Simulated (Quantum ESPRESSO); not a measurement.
# AlAs, zinc blende or diamond type, strained in the (001) plane, stepped through biaxial strain in the plane, part 2 of 6

What law, if any, do the results for AlAs, zinc blende or diamond type, strained in the (001) plane follow against biaxial strain in the plane?

Quantum ESPRESSO 7.5; plane-wave DFT, PBE, GBRV ultrasoft pseudopotentials.

So far. Step 2 (Relaxing cell and ions of the reference):  The last row is no step: it is a fresh SCF in the final cell with a new plane-wave basis, -0 meV from the row before.

## Step 3: Relaxing cell and ions, -4 %

What the set-up leaves free in this member is relaxed.

Input file m0.relax.in:

```
&control
  prefix = 'm0.relax'
  outdir = './out'
  pseudo_dir = './pseudo'
  nstep = 40
  forc_conv_thr = 0.001
  calculation = 'vc-relax'
/
&system
  ibrav = 0
  nat = 4
  ntyp = 2
  ecutwfc = 50
  ecutrho = 250
  occupations = 'fixed'
/
&electrons
  conv_thr = 1e-10
  mixing_beta = 0.6
  electron_maxstep = 120
/
&ions
/
&cell
  cell_dofree = 'z'
  press_conv_thr = 0.3
/
ATOMIC_SPECIES
  Al  26.9815  al_pbe_v1.uspp.F.UPF
  As  74.9216  as_pbe_v1.uspp.F.UPF
CELL_PARAMETERS angstrom
  3.89487803616000 0.00000000000000 0.00000000000000
  0.00000000000000 3.89487803616000 0.00000000000000
  0.00000000000000 0.00000000000000 5.72685275400000
ATOMIC_POSITIONS crystal
  Al  0.000000000000 0.000000000000 0.000000000000
  As  0.500000000000 0.000000000000 0.249999996600
  Al  0.500000000000 0.500000000000 0.500000000000
  As  0.000000000000 0.500000000000 0.750000003400
K_POINTS automatic
  6 6 6 0 0 0
```

Started as:

```bash
> OMP_NUM_THREADS=1 mpirun -n 4 pw.x -nk 4 -in m0.relax.in > m0.relax.out
```

The program printed:

```text
[banner, memory and clock lines left out]
Program PWSCF v.7.5 starts
[citation notice left out]

[...]
Message from routine setup:
[...]
bravais-lattice index     =            0
     lattice parameter (alat)  =       7.3603  a.u.
     unit-cell volume          =     586.2736 (a.u.)^3
     number of atoms/cell      =            4
     number of atomic types    =            2
     number of electrons       =        16.00
     number of Kohn-Sham states=            8
     kinetic-energy cutoff     =      50.0000  Ry
     charge density cutoff     =     250.0000  Ry
     scf convergence threshold =      1.0E-10
     mixing beta               =       0.6000
     number of iterations used =            8  plain     mixing
     energy convergence thresh.=      1.0E-04
     force convergence thresh. =      1.0E-03
     press convergence thresh. =      3.0E-01
     Exchange-correlation= SLA  PW   PBE  PBE
                           (   1   4   3   4   0   0   0)
     nstep                     =           40

[...]
PseudoPot. # 1 for Al read from file:
     ./pseudo/al_pbe_v1.uspp.F.UPF
     Pseudo is Ultrasoft + core correction, Zval =  3.0
     Generated by new atomic code, or converted to UPF format
     Using radial grid of  893 points,  3 beta functions with:
                l(1) =   0
                l(2) =   1
                l(3) =   2
     Q(r) pseudized with  8 coefficients,  rinner =    0.900   0.900   0.900
                                                       0.900   0.900

     PseudoPot. # 2 for As read from file:
     ./pseudo/as_pbe_v1.uspp.F.UPF
     Pseudo is Ultrasoft + core correction, Zval =  5.0
     Generated by new atomic code, or converted to UPF format
     Using radial grid of  875 points,  6 beta functions with:
                l(1) =   0
                l(2) =   0
                l(3) =   1
                l(4) =   1
                l(5) =   2
                l(6) =   2
     Q(r) pseudized with  8 coefficients,  rinner =    1.300   1.300   1.300
                                                       1.300   1.300

     atomic species   valence    mass     pseudopotential
     Al                3.00    26.98150     Al( 1.00)
     As                5.00    74.92160     As( 1.00)

      8 Sym. Ops. (no inversion) found

[...]
number of k points=    40
[...]
Dense  grid:    39171 G-vectors     FFT dimensions: (  40,  40,  60)

     Smooth grid:    28061 G-vectors     FFT dimensions: (  36,  36,  50)

     Initial potential from superposition of free atoms

     starting charge      15.9946, renormalised to      16.0000
     Starting wfcs are   16 randomized atomic wfcs

     per-process dynamical memory:    36.6 Mb

     Self-consistent Calculation

     iteration #  1     ecut=    50.00 Ry     beta= 0.60
     Davidson diagonalization with overlap
     ethr =  1.00E-02,  avg # of iterations =  2.0

     Threshold (ethr) on eigenvalues was too large:
     Diagonalizing with lowered threshold

     Davidson diagonalization with overlap
     ethr =  8.11E-04,  avg # of iterations =  1.0

     total energy              =     -94.07143253 Ry
     estimated scf accuracy    <       0.13222010 Ry

     iteration #  2     ecut=    50.00 Ry     beta= 0.60
[...]
total energy              =     -94.09028885 Ry
     estimated scf accuracy    <       0.00919890 Ry

     iteration #  3     ecut=    50.00 Ry     beta= 0.60
[...]
total energy              =     -94.09054955 Ry
     estimated scf accuracy    <       0.00112427 Ry

     iteration #  4     ecut=    50.00 Ry     beta= 0.60
[...]
total energy              =     -94.09076188 Ry
     estimated scf accuracy    <       0.00005998 Ry

     iteration #  5     ecut=    50.00 Ry     beta= 0.60
[...]
total energy              =     -94.09078636 Ry
     estimated scf accuracy    <       0.00007470 Ry

     iteration #  6     ecut=    50.00 Ry     beta= 0.60
[...]
total energy              =     -94.09077972 Ry
     estimated scf accuracy    <       0.00006791 Ry

[...]
iteration # 23     ecut=    50.00 Ry     beta= 0.60
[...]
total energy              =     -94.09076646 Ry
     estimated scf accuracy    <          1.4E-09 Ry

     iteration # 24     ecut=    50.00 Ry     beta= 0.60
[...]
total energy              =     -94.09076646 Ry
     estimated scf accuracy    <          5.6E-09 Ry

     iteration # 25     ecut=    50.00 Ry     beta= 0.60
[...]
total energy              =     -94.09076646 Ry
     estimated scf accuracy    <          1.5E-09 Ry

     iteration # 26     ecut=    50.00 Ry     beta= 0.60
[...]
End of self-consistent calculation

          k = 0.0000 0.0000 0.0000 (  3501 PWs)   bands (ev):

    -6.8394  -4.8038  -0.4810   3.1977   3.1977   5.1614   5.3721   5.3721

          k = 0.0000 0.0000 0.1134 (  3493 PWs)   bands (ev):

    -6.7469  -5.0281  -0.1263   3.2940   3.2940   4.4331   5.1226   5.1226

[...]
highest occupied level (ev):     5.3721

!    total energy              =     -94.09076646 Ry
     estimated scf accuracy    <          9.4E-11 Ry

     The total energy is the sum of the following terms:
     one-electron contribution =       8.79518258 Ry
     hartree contribution      =       3.15185636 Ry
     xc contribution           =     -71.90190748 Ry
     ewald contribution        =     -34.13589791 Ry

     convergence has been achieved in  26 iterations

     Forces acting on atoms (cartesian axes, Ry/au):

     atom    1 type  1   force =     0.00000000    0.00000000    0.00000000
     atom    2 type  2   force =     0.00000000    0.00000000   -0.00000039
     atom    3 type  1   force =     0.00000000    0.00000000    0.00000000
     atom    4 type  2   force =     0.00000000    0.00000000    0.00000039

     Total force =     0.000001     Total SCF correction =     0.000005
     SCF correction compared to forces is large: reduce conv_thr to get better values

     Computing stress (Cartesian axis) and pressure

          total   stress  (Ry/bohr**3)                   (kbar)     P=       64.83
   0.00049506   0.00000000   0.00000000           72.83        0.00        0.00
   0.00000000   0.00049506   0.00000000            0.00       72.83        0.00
   0.00000000   0.00000000   0.00033190            0.00        0.00       48.82

     BFGS Geometry Optimization
     Energy error            =      1.6E-03 Ry
     Gradient error          =      3.9E-07 Ry/Bohr
     Cell gradient error     =      4.9E+01 kbar

     number of scf cycles    =   1
     number of bfgs steps    =   0

     enthalpy           new  =     -94.0907664590 Ry

     new trust radius        =       0.0401817071 bohr
     new conv_thr            =            1.0E-10 Ry

     new unit-cell volume =    591.13822 a.u.^3 (    87.59765 Ang^3 )
     density =      3.86344 g/cm^3

CELL_PARAMETERS (angstrom)
   3.894878036   0.000000000   0.000000000
   0.000000000   3.894878036   0.000000000
   0.000000000   0.000000000   5.774371419

ATOMIC_POSITIONS (crystal)
Al               0.0000000000        0.0000000000        0.0000000000
As               0.5000000000        0.0000000000        0.2499999609
Al               0.5000000000        0.5000000000        0.5000000000
As               0.0000000000        0.5000000000        0.7500000391

[...]
NEW-OLD atomic charge density approx. for the potential
     New effective cutoffs (rho, wfc):  249.44   50.00

     per-process dynamical memory:    78.0 Mb

[...]
!    total energy              =     -94.09219085 Ry
[...]
Total force =     0.000000     Total SCF correction =     0.000007
[...]
number of bfgs steps    =   1
[...]
new trust radius        =       0.0600240498 bohr
[...]
!    total energy              =     -94.09362284 Ry
[...]
Total force =     0.000001     Total SCF correction =     0.000000
[...]
number of bfgs steps    =   2
[...]
new trust radius        =       0.0722507814 bohr
[...]
!    total energy              =     -94.09425087 Ry
[...]
Total force =     0.000000     Total SCF correction =     0.000000
[...]
number of bfgs steps    =   3
[...]
new trust radius        =       0.0019997706 bohr
[...]
!    total energy              =     -94.09425135 Ry
[...]
Total force =     0.000000     Total SCF correction =     0.000000
[...]
Self-consistent Calculation

     iteration #  1     ecut=    50.00 Ry     beta= 0.60
     Davidson diagonalization with overlap
     ethr =  1.00E-06,  avg # of iterations =  9.3

     total energy              =     -94.07463719 Ry
     estimated scf accuracy    <       0.13316844 Ry

[...]
iteration # 19     ecut=    50.00 Ry     beta= 0.60
[...]
End of self-consistent calculation

          k = 0.0000 0.0000 0.0000 (  3645 PWs)   bands (ev):

    -6.9692  -5.1254  -0.8344   3.1074   3.1074   4.6835   5.1036   5.1036

          k = 0.0000 0.0000 0.1094 (  3653 PWs)   bands (ev):

    -6.8845  -5.3245  -0.5019   3.1963   3.1963   3.9485   4.8771   4.8771

[...]
highest occupied level (ev):     5.1036

!    total energy              =     -94.09426358 Ry
     estimated scf accuracy    <          5.5E-14 Ry

     The total energy is the sum of the following terms:
     one-electron contribution =       8.23842668 Ry
     hartree contribution      =       3.23212991 Ry
     xc contribution           =     -71.81334530 Ry
     ewald contribution        =     -33.75147487 Ry

     convergence has been achieved in  19 iterations

     Forces acting on atoms (cartesian axes, Ry/au):

     atom    1 type  1   force =     0.00000000    0.00000000    0.00000000
     atom    2 type  2   force =     0.00000000    0.00000000   -0.00000010
     atom    3 type  1   force =     0.00000000    0.00000000    0.00000000
     atom    4 type  2   force =     0.00000000    0.00000000    0.00000010

     Total force =     0.000000     Total SCF correction =     0.000000
     SCF correction compared to forces is large: reduce conv_thr to get better values

     Computing stress (Cartesian axis) and pressure

          total   stress  (Ry/bohr**3)                   (kbar)     P=       32.62
   0.00033268   0.00000000   0.00000000           48.94        0.00        0.00
   0.00000000   0.00033268   0.00000000            0.00       48.94        0.00
   0.00000000   0.00000000  -0.00000011            0.00        0.00       -0.02

[...]
```

It took 57 s on 4 MPI ranks of Arm Neoverse V1, shared host; peak memory 0.41 GiB.

The steps of the relaxation:

| step | energy less that of the first step (eV) | largest force (eV/Å) | volume (Å³) |
| --- | --- | --- | --- |
| 1 | 0.0000 | 0.0000 | 86.88 |
| 2 | -0.0194 | 0.0000 | 87.60 |
| 3 | -0.0389 | 0.0000 | 88.68 |
| 4 | -0.0474 | 0.0000 | 89.99 |
| 5 | -0.0474 | 0.0000 | 90.03 |
| 6 | -0.0476 | 0.0000 | 90.03 |

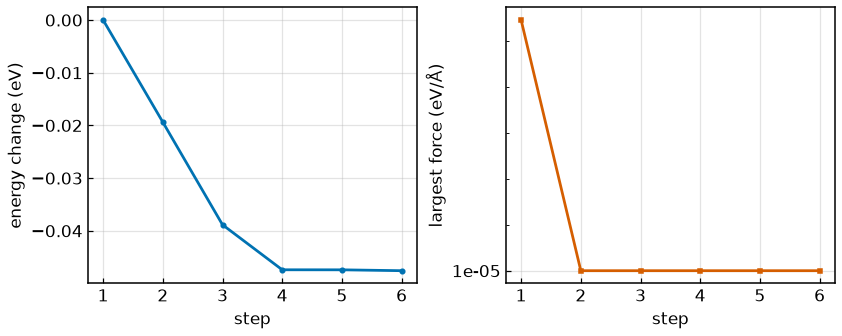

Energy and largest force along the relaxation.

| conventional cell, symmetrised | before | after | change |
| --- | --- | --- | --- |
| a (Å) | 3.895 | 3.895 | -0.0 % |
| b (Å) | 3.895 | 3.895 | -0.0 % |
| c (Å) | 5.727 | 5.934 | +3.6 % |
| volume (Å³/atom) | 21.72 | 22.51 | +3.6 % |

The relaxed structure:

```xyz
4
Lattice="3.8949 0.0000 0.0000 0.0000 3.8949 0.0000 0.0000 0.0000 5.9344" Properties=species:S:1:pos:R:3 pbc="T T T"
Al    0.0000    0.0000    0.0000
As    1.9474    0.0000    1.4836
Al    1.9474    1.9474    2.9672
As    0.0000    1.9474    4.4508
```

 The last row is no step: it is a fresh SCF in the final cell with a new plane-wave basis, -0 meV from the row before.

This step gave:

* free energy: -1280.2177 eV
* valence top, on the run's zero: 5.104 eV

## Step 4: SCF with pw.x, -4 %

The self-consistent run of this member.

Input file m0.scf.in:

```
&control
  prefix = 'm0.scf'
  outdir = './out'
  pseudo_dir = './pseudo'
  calculation = 'scf'
  tprnfor = .true.
/
&system
  ibrav = 0
  nat = 4
  ntyp = 2
  ecutwfc = 40
  ecutrho = 200
  occupations = 'fixed'
  nbnd = 12
/
&electrons
  conv_thr = 1e-09
  mixing_beta = 0.6
  electron_maxstep = 120
/
ATOMIC_SPECIES
  Al  26.9815  al_pbe_v1.uspp.F.UPF
  As  74.9216  as_pbe_v1.uspp.F.UPF
CELL_PARAMETERS angstrom
  3.89487803600000 0.00000000000000 0.00000000000000
  0.00000000000000 3.89487803600000 0.00000000000000
  0.00000000000000 0.00000000000000 5.93438135200000
ATOMIC_POSITIONS crystal
  Al  0.000000000000 0.000000000000 0.000000000000
  As  0.500000000000 0.000000000000 0.250000009300
  Al  0.500000000000 0.500000000000 0.500000000000
  As  0.000000000000 0.500000000000 0.749999990700
K_POINTS automatic
  6 6 6 0 0 0
```

Started as:

```bash
> OMP_NUM_THREADS=1 mpirun -n 4 pw.x -nk 4 -in m0.scf.in > m0.scf.out
```

The program printed:

```text
[banner, memory and clock lines left out]
Program PWSCF v.7.5 starts
[citation notice left out]

[...]
Message from routine setup:
[...]
bravais-lattice index     =            0
     lattice parameter (alat)  =       7.3603  a.u.
     unit-cell volume          =     607.5189 (a.u.)^3
     number of atoms/cell      =            4
     number of atomic types    =            2
     number of electrons       =        16.00
     number of Kohn-Sham states=           12
     kinetic-energy cutoff     =      40.0000  Ry
     charge density cutoff     =     200.0000  Ry
     scf convergence threshold =      1.0E-09
     mixing beta               =       0.6000
     number of iterations used =            8  plain     mixing
     Exchange-correlation= SLA  PW   PBE  PBE
                           (   1   4   3   4   0   0   0)

[...]
PseudoPot. # 1 for Al read from file:
     ./pseudo/al_pbe_v1.uspp.F.UPF
     Pseudo is Ultrasoft + core correction, Zval =  3.0
     Generated by new atomic code, or converted to UPF format
     Using radial grid of  893 points,  3 beta functions with:
                l(1) =   0
                l(2) =   1
                l(3) =   2
     Q(r) pseudized with  8 coefficients,  rinner =    0.900   0.900   0.900
                                                       0.900   0.900

     PseudoPot. # 2 for As read from file:
     ./pseudo/as_pbe_v1.uspp.F.UPF
     Pseudo is Ultrasoft + core correction, Zval =  5.0
     Generated by new atomic code, or converted to UPF format
     Using radial grid of  875 points,  6 beta functions with:
                l(1) =   0
                l(2) =   0
                l(3) =   1
                l(4) =   1
                l(5) =   2
                l(6) =   2
     Q(r) pseudized with  8 coefficients,  rinner =    1.300   1.300   1.300
                                                       1.300   1.300

     atomic species   valence    mass     pseudopotential
     Al                3.00    26.98150     Al( 1.00)
     As                5.00    74.92160     As( 1.00)

      8 Sym. Ops. (no inversion) found

[...]
number of k points=    40
[...]
Dense  grid:    29071 G-vectors     FFT dimensions: (  36,  36,  54)

     Smooth grid:    20669 G-vectors     FFT dimensions: (  30,  30,  45)

     Initial potential from superposition of free atoms

     starting charge      15.9946, renormalised to      16.0000
     Starting wfcs are   16 randomized atomic wfcs

     per-process dynamical memory:    27.9 Mb

     Self-consistent Calculation

     iteration #  1     ecut=    40.00 Ry     beta= 0.60
     Davidson diagonalization with overlap
     ethr =  1.00E-02,  avg # of iterations =  3.4

     Threshold (ethr) on eigenvalues was too large:
     Diagonalizing with lowered threshold

     Davidson diagonalization with overlap
     ethr =  8.10E-04,  avg # of iterations =  1.1

     total energy              =     -94.07398730 Ry
     estimated scf accuracy    <       0.13186831 Ry

     iteration #  2     ecut=    40.00 Ry     beta= 0.60
[...]
total energy              =     -94.09336148 Ry
     estimated scf accuracy    <       0.01034705 Ry

     iteration #  3     ecut=    40.00 Ry     beta= 0.60
[...]
total energy              =     -94.09406405 Ry
     estimated scf accuracy    <       0.00121041 Ry

     iteration #  4     ecut=    40.00 Ry     beta= 0.60
[...]
total energy              =     -94.09412954 Ry
     estimated scf accuracy    <       0.00005741 Ry

     iteration #  5     ecut=    40.00 Ry     beta= 0.60
[...]
total energy              =     -94.09415648 Ry
     estimated scf accuracy    <       0.00000943 Ry

     iteration #  6     ecut=    40.00 Ry     beta= 0.60
[...]
total energy              =     -94.09416245 Ry
     estimated scf accuracy    <       0.00000028 Ry

     iteration #  7     ecut=    40.00 Ry     beta= 0.60
[...]
total energy              =     -94.09416288 Ry
     estimated scf accuracy    <       0.00000004 Ry

     iteration #  8     ecut=    40.00 Ry     beta= 0.60
[...]
total energy              =     -94.09416285 Ry
     estimated scf accuracy    <       0.00000011 Ry

     iteration #  9     ecut=    40.00 Ry     beta= 0.60
[...]
End of self-consistent calculation

          k = 0.0000 0.0000 0.0000 (  2607 PWs)   bands (ev):

    -6.9691  -5.1252  -0.8343   3.1075   3.1075   4.6837   5.1038   5.1038
     6.6451   7.0003   7.7006   9.2269

          k = 0.0000 0.0000 0.1094 (  2631 PWs)   bands (ev):

    -6.8844  -5.3243  -0.5018   3.1964   3.1964   3.9487   4.8773   4.8773
     6.7832   7.7709   7.8342   9.0614

[...]
highest occupied, lowest unoccupied level (ev):     5.1038    6.2607

!    total energy              =     -94.09416288 Ry
     estimated scf accuracy    <          8.6E-10 Ry

     The total energy is the sum of the following terms:
     one-electron contribution =       8.23947104 Ry
     hartree contribution      =       3.23217687 Ry
     xc contribution           =     -71.81433591 Ry
     ewald contribution        =     -33.75147488 Ry

     convergence has been achieved in   9 iterations

     Forces acting on atoms (cartesian axes, Ry/au):

     atom    1 type  1   force =     0.00000000    0.00000000    0.00000000
     atom    2 type  2   force =     0.00000000    0.00000000    0.00000168
     atom    3 type  1   force =     0.00000000    0.00000000    0.00000000
     atom    4 type  2   force =     0.00000000    0.00000000   -0.00000168

     Total force =     0.000002     Total SCF correction =     0.000004
     SCF correction compared to forces is large: reduce conv_thr to get better values

[...]
```

Elapsed: 6.8 s, on 4 MPI ranks; peak memory 0.33 GiB.

This step gave:

- free energy: -1280.2163 eV
- conduction bottom, on the run's zero: 6.261 eV
- gap by band count: 1.157 eV

(Continued in part 3 of 6.)

[Logs are printed without paths, hosts, clocks, repeated set-up lines and the standing remarks that a program may print on its own settings, such as how far it seeks lower states.]

[Hosts, paths, dates, database ids (printed as entryN), source tags and the programs' standing remarks are cut or masked in the printed files.]

[Maps of the electrostatic potential energy from the unnamed code leave out the sawtooth potential of an applied field or a dipole correction, so their vacuum need not be flat; planar profiles and work functions include it.]
